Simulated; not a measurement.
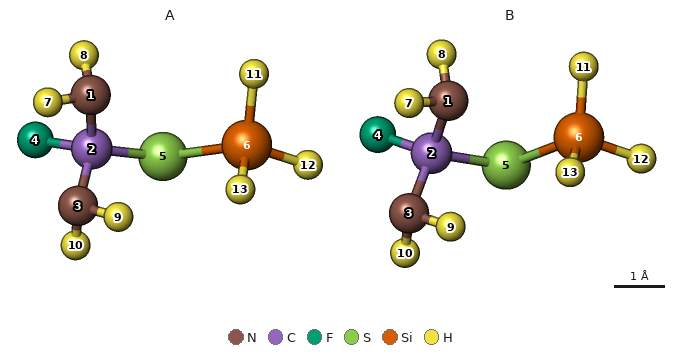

Two geometries of CH₇FN₂SSi, drawn at one scale. One is the start of a relaxation, the other its converged end. The picture is a ball-and-stick view, seen face on.

Level of theory: RKS CAM-B3LYP/STO-3G. (no spin polarisation; force threshold 0.02 eV/Å; at most 50 steps)

Question: Which one is relaxed?

Answer: Structure B is the relaxed one. The run prepares an end point of a later path (hydrogen shift) calculation, from a guessed geometry. After 11 geometry steps the energy has fallen by 27.9 kcal/mol. The largest force component goes from 4.2 to 0.01 eV/Å. H7 moves most after the best rigid fit: 0.48 Å. By element the largest moves are H 0.48 Å, N 0.37 Å, S 0.23 Å, Si 0.22 Å, F 0.16 Å, C 0.11 Å. Among the contacts that change: N1–Si6 3.359 → 2.798 Å, C2–N3 1.391 → 1.517 Å, C2–S5 1.749 → 1.858 Å, N1–H7 0.988 → 1.054 Å. Among the angles between lasting bonds that change: N1–C2–S5 117.8° → 107.9°, C2–S5–Si6 106.6° → 97.1°, N1–C2–F4 105.8° → 112.5°.

Limits of the set-up: STO-3G is a minimal basis, so the numbers are rough.

The CAM-B3LYP/STO-3G relaxation behind this (13 atoms in its input) took 57 s of wall time on one thread (processor not recorded). Launch command: `dft run input.yaml --threads 1 --pin off --max-ram 2048MiB --backend cpu --events-out ev --progress --plain --runs-dir out`. The program was a development build.
